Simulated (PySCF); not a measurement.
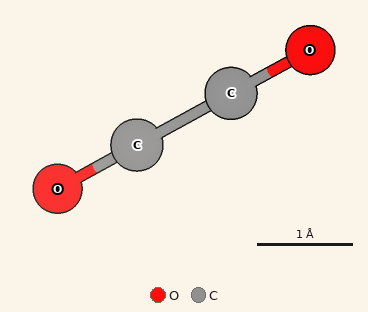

**Figure 1.** The structure as given in the input (ball-and-stick view, seen at an oblique angle).

# C$_{2}$O$_{2}$ (charge +1): geometry relaxation

The run: geometry relaxation of C$_{2}$O$_{2}$, charge +1, multiplicity 2, SMILES O=[C]C#[O+]. Method and program: PBE0-D3(BJ)/def2-SVP geometry optimisation, gas phase (PySCF 2.14.0).

Input
```
{"job": {"xc": "PBE0", "basis": "def2-SVP", "d3": "d3bj", "grid": 1, "kind": "geom"}, "charge": 1, "multiplicity": 2}
O      1.006411    -1.318082    -0.736647
C      0.377805    -0.489943    -0.284411
C     -0.366733     0.494084     0.249139
O     -0.993574     1.325629     0.697632
```

The first line tells a small driver script what to run in PySCF; the rest is the geometry in Å.

Machine: 1 CPU thread, shared host.

Launch command:
```bash
OMP_NUM_THREADS=1 python <driver script> task.json out
```

Output
```
step   0  E = -225.78853346  max force = 0.013508
step   1  E = -225.78879407  max force = 0.000782
step   2  E = -225.78879566  max force = 0.000207
optimisation converged
```

Trajectory as extended XYZ (Å, eV, eV/Å), 3 frames, from step=0 to step=2
```
4
Properties=species:S:1:pos:R:3:forces:R:3 step=0 energy=-6144.01894
O     1.0064   -1.3181   -0.7367    0.5183  -0.6946  -0.3746
C     0.3778   -0.4899   -0.2844   -0.4321   0.5767   0.3086
C    -0.3667    0.4941    0.2491    0.4319  -0.5704  -0.3107
O    -0.9936    1.3256    0.6976   -0.5181   0.6883   0.3767
4
Properties=species:S:1:pos:R:3:forces:R:3 step=1 energy=-6144.02603
O     1.0022   -1.3285   -0.7444   -0.0198   0.0184   0.0100
C     0.3751   -0.4913   -0.2874    0.0275  -0.0385  -0.0224
C    -0.3635    0.4967    0.2510   -0.0261   0.0402   0.0196
O    -0.9900    1.3350    0.7066    0.0184  -0.0201  -0.0072
4
Properties=species:S:1:pos:R:3:forces:R:3 step=2 energy=-6144.02608
O     0.9901   -1.3337   -0.7516   -0.0106   0.0071   0.0030
C     0.3702   -0.4934   -0.2908   -0.0024  -0.0065  -0.0065
C    -0.3584    0.4992    0.2539    0.0027   0.0074   0.0057
O    -0.9781    1.3398    0.7142    0.0104  -0.0080  -0.0022
```

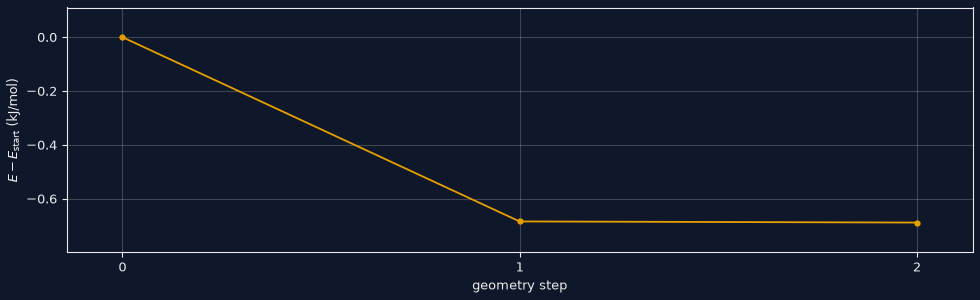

**Figure 2.** Progress of the relaxation, step by step (steps are counted from 0). The largest moves after the best rigid fit, 0.009 Å, are those of O1 and O4. Largest moves by element: O 0.009 Å, C 0.002 Å. Among the contacts that change: C3–O4 1.134 → 1.141 Å. After 2 geometry steps the energy has fallen by 0.69 kJ/mol. The largest force component goes from 0.69 to 0.011 eV/Å. (Atoms are counted from 1 in the order of the input.)

Results in brief

```csv
quantity,value
outcome,converged
total energy,−225.788796 hartree
⟨S²⟩,0.754
point group,Dinfh
wall time,3.7 s
peak memory,0.32 GiB
```

Hardware: one thread of Arm Neoverse V1. The machine was shared with other jobs.
